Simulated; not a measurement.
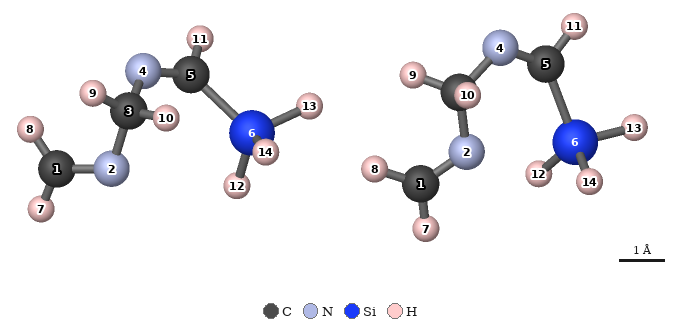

Two geometries of C$_{3}$H$_{8}$N$_{2}$Si, drawn at one scale. One is the start of a relaxation, the other its converged end. A ball-and-stick model, seen at a tilt.

Level of theory: RKS B3LYP-D4/cc-pVDZ. Settings: no spin polarisation; force threshold 0.015 eV/Å; at most 40 steps.

Which geometry has the lower energy?

The right one is the relaxed one. The run was meant to prepare an end point of a later path (torsion) calculation, from a guessed geometry; whether the relaxed structure still is that end point isn't judged here. Over 20 accepted moves (22 points after the start) the energy falls by 0.745 eV. The largest force component goes from 5.1 to 0.0074 eV/Å. The line search rejected the trial steps at points 3, 21 of the run, counted from 0. The largest moves after the best rigid fit, 1.13 Å, are those of H9 and H11. By element the largest moves are H 1.13 Å, N 0.71 Å, C 0.65 Å, Si 0.47 Å. Some distances before and after: N2–Si6 3.411 → 2.687 Å, C3–N4 1.352 → 1.448 Å, C1–N2 1.315 → 1.266 Å, C1–H8 1.062 → 1.107 Å. Bond angles that change, for instance: H9–C3–H10 100.0° → 106.7°, C5–Si6–H13 109.0° → 102.5°, N4–C3–H10 112.8° → 106.9°. Among other motions, groups turn about N2–C3 by about 65°, C3–N4 by about 55°. Cost: 78 s on 2 threads of Intel(R) Xeon(R) 6975P-C (Granite Rapids), on a shared host, peak memory 0.34 GiB.
